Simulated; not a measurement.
# Bands of SiSe₂ along high-symmetry lines

A single layer of SiSe₂ with a hexagonal cell, 2.9 Å from its lowest to its highest nuclei; a = 3.508 Å in the plane. The bands below were taken from a PBE calculation with spin–orbit coupling by the program (a plane-wave cutoff of 420 eV and 9 × 9 × 1 k-points). Dots are the computed points. Zero is the top of the valence band.

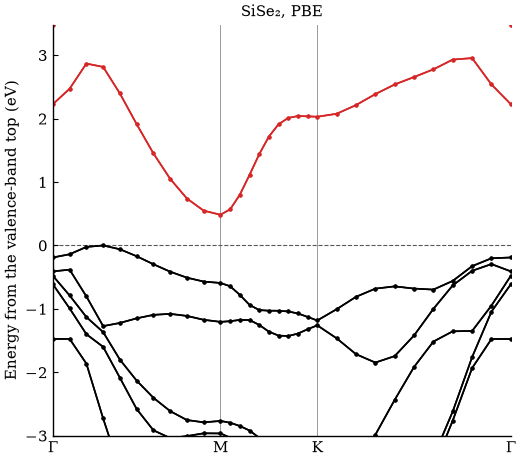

Along this path the valence-band top lies between Γ and M (about 30 % of the way from Γ) and the conduction-band bottom at M. That makes an indirect gap of 0.48 eV. Vertical transitions start at 1.08 eV, at M. Gaps from PBE tend to fall short of measured ones, often by a third or more.

Cost of the run (SCF and bands, PBE, spin-orbit, SiSe2, 3 atoms, k-mesh 9×9×1, cutoff 420 eV): 33 s of wall time on 4 threads of Arm Neoverse V1, shared host.
